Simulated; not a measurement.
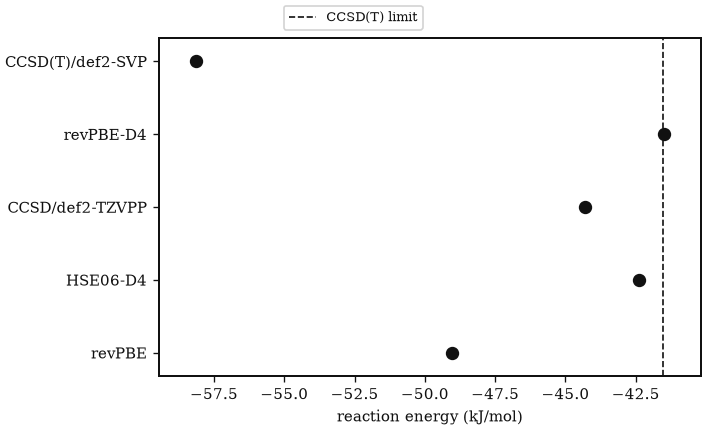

Electronic reaction energy of CH₉B₂NSi (BN(B)[SiH2]C) + SiH₄SO (O[SiH2]S) → BSiH₅SO (BO[SiH2]S) + CH₈BNSi (BN[SiH2]C) (SMILES in brackets) at several levels (functionals in def2-TZVPP unless a basis is named), isolated molecules at PBE0-D4 triple-zeta geometries, minima by their frequencies, no zero-point or thermal terms. The line is frozen-core CCSD(T) at the basis limit (MP2 extrapolated from triple and quadruple zeta, plus CCSD(T) less MP2 in a smaller set). No dispersion term is added to revPBE. The distance of CCSD(T)/def2-SVP and CCSD/def2-TZVPP to the limit includes basis error.

> Which level comes closest to the line (CCSD(T) limit), and which misses most?

Closest revPBE-D4 (−41.5 kJ/mol), against −41.5 kJ/mol; farthest CCSD(T)/def2-SVP (−58.1 kJ/mol).

> Give the values.

```tsv
level	kJ/mol	less CCSD(T) limit
CCSD(T)/def2-SVP	−58.1	−16.6
revPBE-D4	−41.5	0.0
CCSD/def2-TZVPP	−44.3	−2.8
HSE06-D4	−42.4	−0.8
revPBE	−49.0	−7.5
CCSD(T) limit	−41.5	0.0
```

Known limits of this run: one conformer of each flexible molecule.
